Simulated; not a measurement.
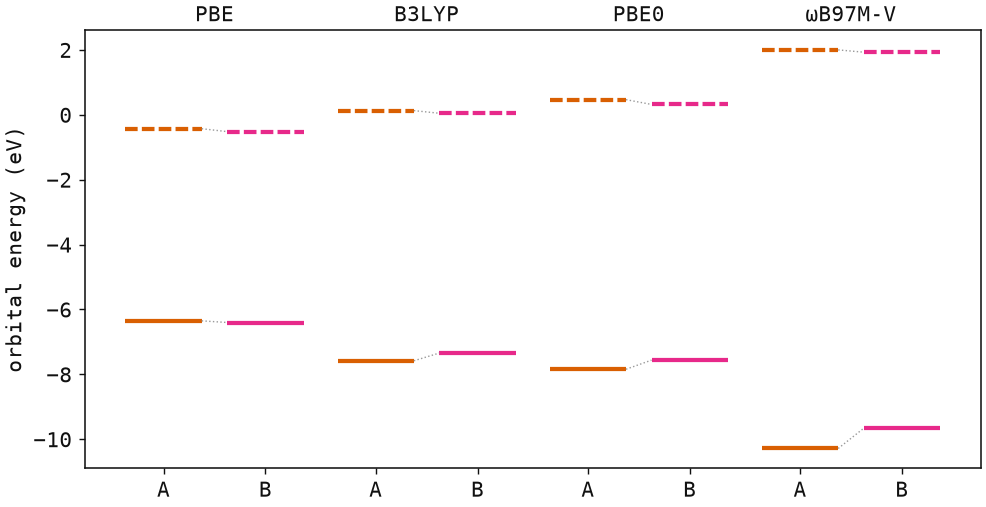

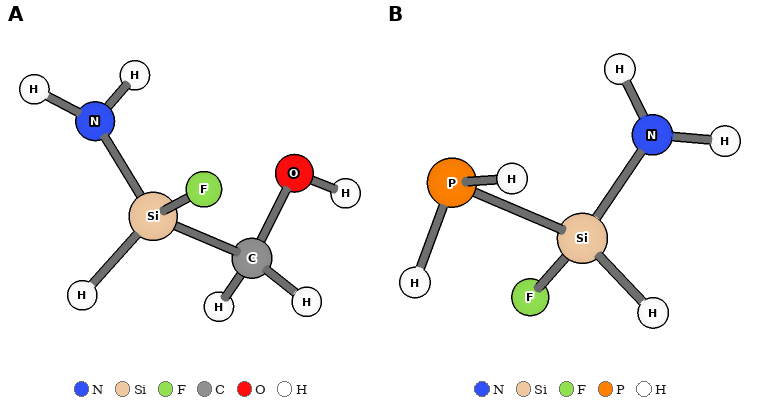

One change: A, CH₆FNOSi (SMILES N[Si@H](F)CO), becomes B, SiPNH₅F (SMILES N[Si@H](F)P). CH₃O (bound through C) on Si is replaced by PH₂. HOMO (solid) and LUMO (dashed) computed in def2-TZVPP at PBE0-D4/def2-TZVP geometries, both minima by their frequencies, gas phase. Empty levels above zero depend strongly on the basis.

What does the change do to HOMO and LUMO?

PBE: the HOMO falls by 0.05 eV, the LUMO falls by 0.09 eV, and the separation goes from 5.92 to 5.88 eV. B3LYP: the HOMO rises by 0.24 eV, the LUMO falls by 0.08 eV, and the separation goes from 7.71 to 7.39 eV. PBE0: the HOMO rises by 0.28 eV, the LUMO falls by 0.15 eV, and the separation goes from 8.31 to 7.88 eV. ωB97M-V: the HOMO rises by 0.62 eV, the LUMO falls by 0.07 eV, and the separation goes from 12.28 to 11.59 eV.

Do the functionals agree on the effect?

Not on every direction; the HOMO shift lies between −0.05 and 0.62 eV and the LUMO shift between −0.15 and −0.07 eV, while the separations themselves differ by up to 6.4 eV between functionals.

Caveats: one conformer of each flexible molecule.
